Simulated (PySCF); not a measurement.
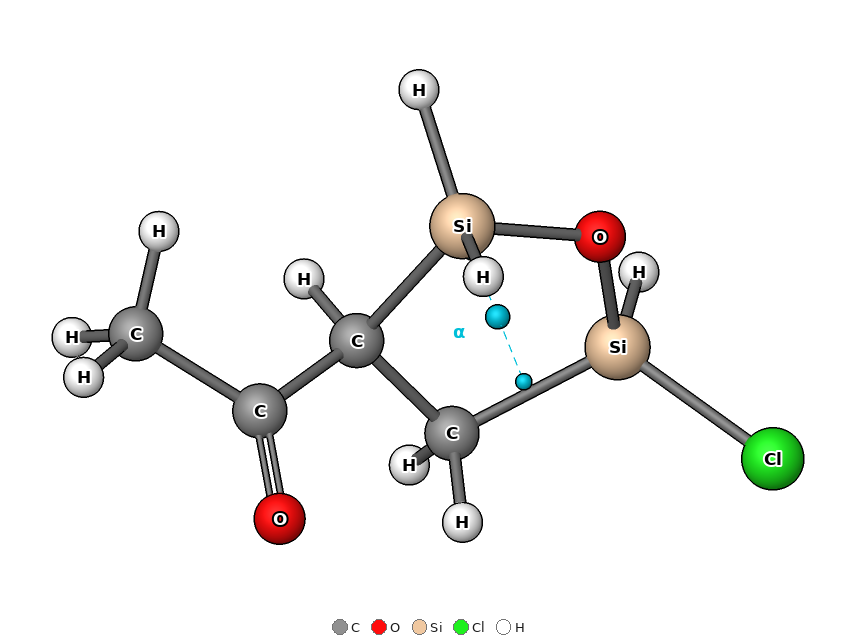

The small points mark where nucleus-independent chemical shifts (NICS) were computed: at the centre of each lettered ring and 1 Å above and below it. The computed structure is the end point of a GFN2-xTB optimisation. No frequency run is at hand to confirm it as a minimum. Properties computed with GIAO PBE0/pcSseg-1 NMR shielding, non-relativistic, gas phase (PySCF 2.14.0).

Give NICS(0), NICS(1) and the out-of-plane component NICS(1)zz for each ring (means of the two sides).

```
ring  members  NICS(0)  NICS(1)  NICS(1)zz
   α   C2OSi2     −5.6     −3.1       −1.6
```

Values in ppm.

Question: What do the values say about the ring currents?

Answer: Ring α: weak, as in a non-aromatic ring. NICS is one index among several.

The geometry is semi-empirical. Around Si such bond lengths and angles can be off by a tenth of an ångström or more and by several degrees, and values that hang on the shape move with them.

Run time: the PBE0/pcSseg-1 NMR shielding run behind this (18 atoms in its input) took 52 s of wall time on one thread of Arm Neoverse V1, with a peak memory of 0.91 GiB. The host was shared with other jobs, which can slow a run.
